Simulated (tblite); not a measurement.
**Geometry relaxation, with input and output: C$_{7}$H$_{10}$F$_{2}$O$_{2}$**

C$_{7}$H$_{10}$F$_{2}$O$_{2}$, computed with GFN2-xTB geometry optimisation, gas phase (tblite 0.8.0).

It belongs to a series of runs on one base structure; here: constitutional isomer.

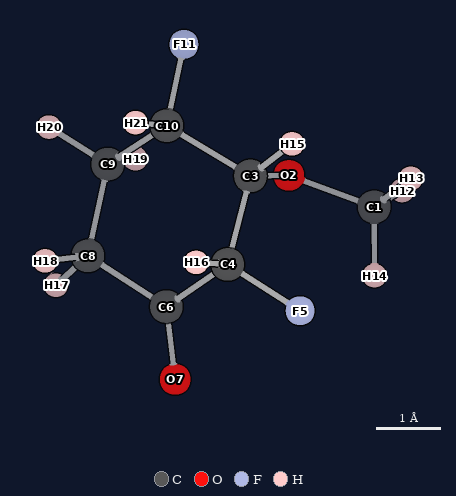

*The structure as given in the input (ball-and-stick view, seen on its broad side; atoms are numbered from 1 in the order of the input).*

## Results in brief

```csv
quantity,value
outcome,converged
total energy,−1025.2045 eV
hardware,"1 CPU thread, shared host"
peak memory,0.18 GiB
```

## The input
```
{"job": {"kind": "relax", "xc": "GFN2-xTB", "basis": "xTB"}, "charge": 0, "multiplicity": 1}
C      2.364300    -1.005100    -0.910200
O      1.253500    -0.097300    -1.008900
C      0.822800     0.409600     0.273600
C      0.087600    -0.633100     1.101200
F      0.953100    -1.637400     1.461700
C     -1.143800    -1.141200     0.363600
O     -1.425300    -2.331100     0.274000
C     -2.090600    -0.067900    -0.127000
C     -1.365700     1.073700    -0.816400
C     -0.179100     1.556300     0.003700
F      0.448000     2.551200    -0.685700
H      2.756700    -1.145600    -1.913900
H      3.142200    -0.598200    -0.260500
H      2.029100    -1.978000    -0.546900
H      1.681700     0.816200     0.807800
H     -0.262700    -0.200900     2.064100
H     -2.809000    -0.523800    -0.823700
H     -2.658300     0.289800     0.735600
H     -1.035700     0.769200    -1.808600
H     -2.056900     1.912600    -0.978400
H     -0.520700     1.998200     0.949900
```

The first line tells a small driver script what to run in tblite; the rest is the geometry in Å.

Run as:
```bash
OMP_NUM_THREADS=1 python <driver script> task.json out
```

## The program's output
```
step      E/eV     max force
  0   -1025.04116    2.361
  1   -1025.07782    2.971
  2   -1025.13092    0.351
  3   -1025.13913    0.275
  4   -1025.15802    0.185
  5   -1025.16224    0.194
  6   -1025.16778    0.163
  7   -1025.17062    0.132
  8   -1025.17374    0.098
  9   -1025.17616    0.121
 10   -1025.17876    0.121
 11   -1025.18127    0.112
 12   -1025.18390    0.106
 13   -1025.18649    0.127
 14   -1025.18903    0.143
 15   -1025.19136    0.122
 16   -1025.19338    0.113
 17   -1025.19505    0.081
 18   -1025.19642    0.095
 19   -1025.19751    0.075
 20   -1025.19829    0.060
 21   -1025.19881    0.048
 22   -1025.19923    0.056
 23   -1025.19968    0.066
 24   -1025.20013    0.052
 25   -1025.20048    0.041
 26   -1025.20074    0.035
 27   -1025.20098    0.040
 28   -1025.20123    0.038
 29   -1025.20148    0.037
 30   -1025.20170    0.040
 31   -1025.20193    0.045
 32   -1025.20218    0.052
 33   -1025.20244    0.047
 34   -1025.20265    0.035
 35   -1025.20280    0.026
 36   -1025.20292    0.027
 37   -1025.20304    0.026
 38   -1025.20318    0.026
 39   -1025.20333    0.027
 40   -1025.20349    0.034
 41   -1025.20364    0.039
 42   -1025.20378    0.034
 43   -1025.20390    0.024
 44   -1025.20399    0.020
 45   -1025.20405    0.021
 46   -1025.20411    0.017
 47   -1025.20416    0.016
 48   -1025.20421    0.016
 49   -1025.20426    0.020
 50   -1025.20431    0.019
 51   -1025.20435    0.013
 52   -1025.20439    0.013
 53   -1025.20442    0.013
 54   -1025.20445    0.011
 55   -1025.20447    0.009
```

## Trajectory as extended XYZ (Å, eV, eV/Å), 5 of the 56 frames kept, from step=0 to step=55
```
21
Properties=species:S:1:pos:R:3:forces:R:3 step=0 energy=-1025.04116
C     2.3643   -1.0051   -0.9102   -0.5870   0.2480  -0.1490
O     1.2535   -0.0973   -1.0089    0.2640  -0.0650   1.0900
C     0.8228    0.4096    0.2736   -0.0900   0.2420  -1.4100
C     0.0876   -0.6331    1.1012   -0.1530  -0.0550   0.4130
F     0.9531   -1.6374    1.4617   -0.2410  -0.1030   0.0580
C    -1.1438   -1.1412    0.3636   -0.8390  -2.2070   0.0240
O    -1.4253   -2.3311    0.2740    0.6780   1.8300   0.0850
C    -2.0906   -0.0679   -0.1270    0.0050  -0.2210  -0.1640
C    -1.3657    1.0737   -0.8164   -0.3490   0.3630  -0.2200
C    -0.1791    1.5563    0.0037   -0.0320  -0.3190  -0.1410
F     0.4480    2.5512   -0.6857    0.2340   0.3090  -0.0340
H     2.7567   -1.1456   -1.9139   -0.0640   0.2130  -0.0860
H     3.1422   -0.5982   -0.2605   -0.0180  -0.0220  -0.0010
H     2.0291   -1.9780   -0.5469    0.0680   0.0140   0.1010
H     1.6817    0.8162    0.8078    0.2630  -0.0570   0.1850
H    -0.2627   -0.2009    2.0641    0.1010   0.0050  -0.2950
H    -2.8090   -0.5238   -0.8237    0.1850   0.0140   0.2290
H    -2.6583    0.2898    0.7356    0.0670   0.0370   0.0710
H    -1.0357    0.7692   -1.8086    0.2820  -0.1240   0.0610
H    -2.0569    1.9126   -0.9784    0.1200  -0.0830   0.1280
H    -0.5207    1.9982    0.9499    0.1100  -0.0200   0.0570
21
Properties=species:S:1:pos:R:3:forces:R:3 step=14 energy=-1025.18903
C     2.3291   -0.9834   -0.9292   -0.0160   0.0010  -0.0010
O     1.2231   -0.1047   -0.9811    0.0080   0.0030  -0.0080
C     0.8159    0.4013    0.2583    0.0050  -0.0340  -0.0460
C     0.0482   -0.6211    1.1242   -0.0160  -0.0150   0.0320
F     0.8656   -1.6419    1.5359    0.0610   0.0190   0.0650
C    -1.1581   -1.1729    0.3718    0.0600  -0.0070  -0.1300
O    -1.3526   -2.3434    0.2150    0.0050  -0.0470  -0.0060
C    -2.0817   -0.0844   -0.1246   -0.0130   0.0450   0.0200
C    -1.3501    1.0565   -0.8310    0.0300   0.0230   0.0260
C    -0.1708    1.5511    0.0013    0.0510   0.0090  -0.0320
F     0.4708    2.5609   -0.6722    0.0340   0.0540  -0.0100
H     2.6977   -1.0688   -1.9489   -0.0180   0.0180  -0.0150
H     3.1166   -0.5794   -0.2846    0.0230   0.0000  -0.0290
H     2.0387   -1.9707   -0.5630   -0.0010  -0.0220   0.0070
H     1.6951    0.7573    0.8268   -0.0800   0.0060  -0.0320
H    -0.2896   -0.1109    2.0344   -0.0590  -0.0370   0.1030
H    -2.8211   -0.5317   -0.7899    0.0030   0.0060   0.0140
H    -2.6017    0.3057    0.7534   -0.0650   0.0320   0.0390
H    -0.9585    0.7248   -1.7949    0.0130  -0.0260   0.0650
H    -2.0409    1.8835   -1.0068    0.0340  -0.0060  -0.0150
H    -0.4846    1.9893    0.9601   -0.0580  -0.0220  -0.0470
21
Properties=species:S:1:pos:R:3:forces:R:3 step=28 energy=-1025.20123
C     2.3153   -0.9829   -0.9435   -0.0030   0.0030  -0.0050
O     1.1978   -0.1200   -0.9631   -0.0160   0.0130  -0.0240
C     0.8066    0.3977    0.2774   -0.0090  -0.0010  -0.0030
C     0.0340   -0.6177    1.1505   -0.0010  -0.0060   0.0010
F     0.8688   -1.6136    1.5915   -0.0240   0.0010   0.0030
C    -1.1425   -1.1756    0.3539   -0.0090  -0.0130   0.0240
O    -1.3105   -2.3417    0.1423    0.0260   0.0240  -0.0130
C    -2.0772   -0.0767   -0.1099    0.0070  -0.0070  -0.0020
C    -1.3339    1.0468   -0.8337    0.0090   0.0140  -0.0080
C    -0.1672    1.5537    0.0054    0.0110  -0.0050   0.0120
F     0.4900    2.5607   -0.6592   -0.0120  -0.0040  -0.0080
H     2.6495   -1.0543   -1.9763   -0.0020  -0.0210  -0.0110
H     3.1193   -0.5699   -0.3274    0.0280   0.0150   0.0090
H     2.0528   -1.9767   -0.5733   -0.0180  -0.0080   0.0220
H     1.6878    0.7537    0.8357    0.0030   0.0060   0.0180
H    -0.3448   -0.1142    2.0515    0.0270  -0.0240  -0.0050
H    -2.8258   -0.5172   -0.7689   -0.0140   0.0080   0.0090
H    -2.5854    0.3215    0.7732    0.0050  -0.0040  -0.0020
H    -0.9274    0.6767   -1.7752    0.0220   0.0040  -0.0100
H    -2.0130    1.8720   -1.0500   -0.0160   0.0040   0.0020
H    -0.5034    1.9948    0.9541   -0.0140   0.0000  -0.0080
21
Properties=species:S:1:pos:R:3:forces:R:3 step=41 energy=-1025.20364
C     2.3070   -0.9833   -0.9384    0.0120  -0.0070   0.0040
O     1.1988   -0.1076   -0.9588    0.0170  -0.0170   0.0100
C     0.8047    0.4019    0.2849    0.0100   0.0040  -0.0050
C     0.0346   -0.6212    1.1537    0.0070   0.0080  -0.0180
F     0.8673   -1.6224    1.5860    0.0020   0.0040   0.0120
C    -1.1346   -1.1747    0.3437    0.0150   0.0200  -0.0300
O    -1.2788   -2.3359    0.0935   -0.0030  -0.0090   0.0090
C    -2.0747   -0.0752   -0.1062   -0.0050   0.0120  -0.0020
C    -1.3310    1.0439   -0.8379   -0.0060  -0.0020  -0.0090
C    -0.1714    1.5549    0.0080   -0.0110   0.0080  -0.0060
F     0.4868    2.5618   -0.6553    0.0010   0.0060   0.0010
H     2.6143   -1.0924   -1.9767   -0.0140  -0.0130   0.0050
H     3.1336   -0.5611   -0.3566   -0.0190   0.0060  -0.0030
H     2.0405   -1.9617   -0.5296    0.0070   0.0130  -0.0030
H     1.6831    0.7618    0.8462   -0.0040  -0.0100   0.0040
H    -0.3392   -0.1264    2.0606   -0.0050  -0.0030  -0.0110
H    -2.8342   -0.5110   -0.7558   -0.0020   0.0010   0.0060
H    -2.5678    0.3310    0.7812   -0.0090  -0.0120   0.0090
H    -0.9172    0.6705   -1.7751    0.0090  -0.0080  -0.0030
H    -2.0112    1.8661   -1.0633   -0.0070   0.0020   0.0110
H    -0.5194    1.9978    0.9510    0.0060  -0.0020   0.0180
21
Properties=species:S:1:pos:R:3:forces:R:3 step=55 energy=-1025.20447
C     2.3071   -0.9868   -0.9347   -0.0040   0.0040   0.0010
O     1.2022   -0.1069   -0.9610   -0.0030   0.0010  -0.0040
C     0.8066    0.4044    0.2816    0.0040  -0.0060  -0.0020
C     0.0346   -0.6198    1.1465    0.0030  -0.0030   0.0050
F     0.8669   -1.6167    1.5892    0.0030  -0.0050   0.0060
C    -1.1295   -1.1761    0.3313   -0.0010   0.0060   0.0030
O    -1.2698   -2.3367    0.0760    0.0030   0.0050  -0.0010
C    -2.0745   -0.0757   -0.1060    0.0010   0.0050  -0.0060
C    -1.3322    1.0458   -0.8356    0.0010   0.0050   0.0000
C    -0.1722    1.5573    0.0101    0.0050  -0.0070   0.0000
F     0.4806    2.5697   -0.6503    0.0020  -0.0040   0.0030
H     2.5992   -1.1224   -1.9739   -0.0050  -0.0010   0.0020
H     3.1406   -0.5526   -0.3728    0.0020   0.0010  -0.0020
H     2.0426   -1.9540   -0.5004    0.0060   0.0010   0.0010
H     1.6843    0.7614    0.8455    0.0000   0.0000   0.0010
H    -0.3484   -0.1249    2.0491   -0.0030   0.0030   0.0020
H    -2.8385   -0.5065   -0.7535    0.0020  -0.0040  -0.0010
H    -2.5622    0.3228    0.7882   -0.0020  -0.0010  -0.0070
H    -0.9160    0.6732   -1.7725   -0.0060   0.0000   0.0000
H    -2.0133    1.8675   -1.0598   -0.0050   0.0010   0.0070
H    -0.5169    1.9940    0.9579    0.0010  -0.0020  -0.0070
```

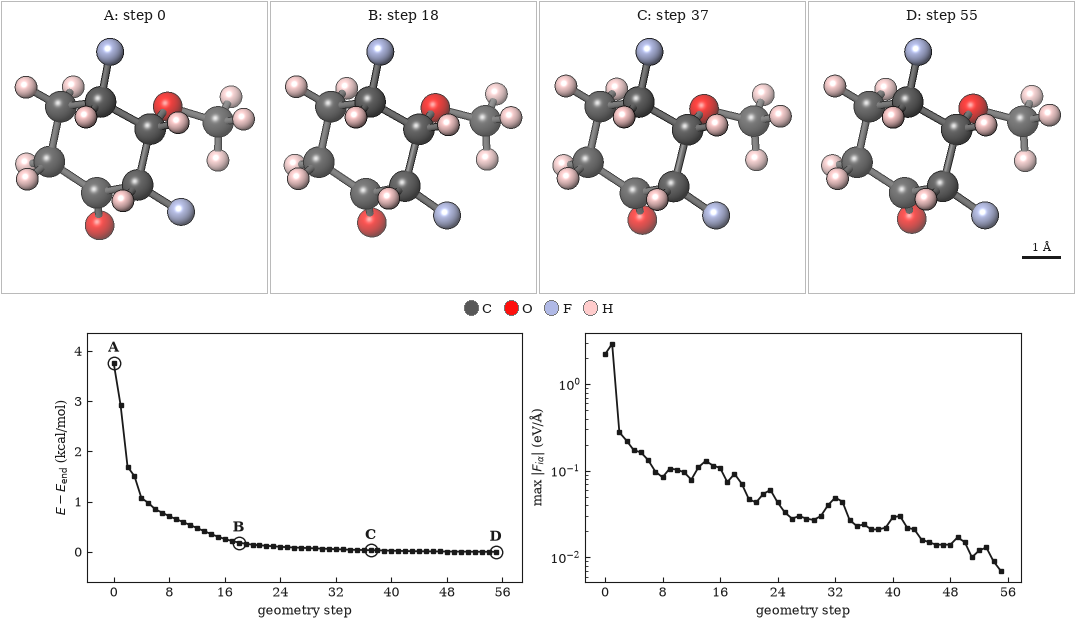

*Frames of the relaxation (ball-and-stick view, seen at a tilt) above the curves, on which the letters mark them (steps are counted from 0).*

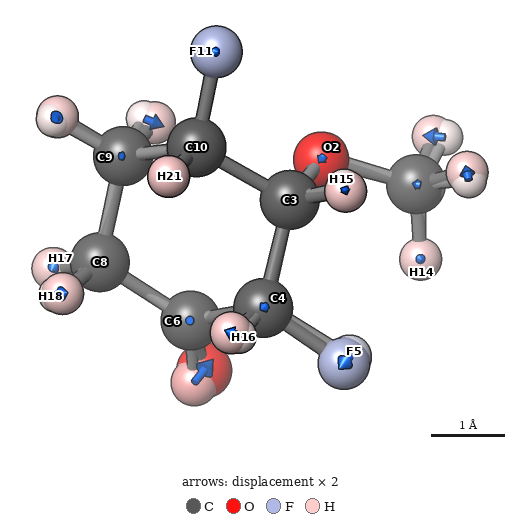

*Start (faint) and end (solid) with the displacements as blue arrows, magnified 2 times (ball-and-stick view, seen at a tilt). The two geometries are laid on each other by the best rigid fit.*

The energy falls by 3.77 kcal/mol in 55 geometry steps. Largest force component: 2.2 eV/Å at the start, 0.007 eV/Å at the end. O7 moves most after the best rigid fit: 0.25 Å. Largest moves by element: O 0.25 Å, H 0.17 Å, F 0.16 Å, C 0.07 Å. Among the contacts that change: O2–C3 1.445 → 1.401 Å, C6–O7 1.226 → 1.197 Å, C3–C4 1.521 → 1.547 Å, C1–O2 1.438 → 1.413 Å. Among the angles that change: C4–C6–C8 115.2° → 111.4°, O7–C6–C8 121.4° → 124.7°, H19–C9–H20 105.6° → 108.6°. (Atoms are counted from 1 in the order of the input.)

Timing: the GFN2-xTB geometry optimisation behind this (21 atoms in its input) needed 0.47 s of wall time on one thread of Arm Neoverse V1. The machine was shared, so the time is rough.
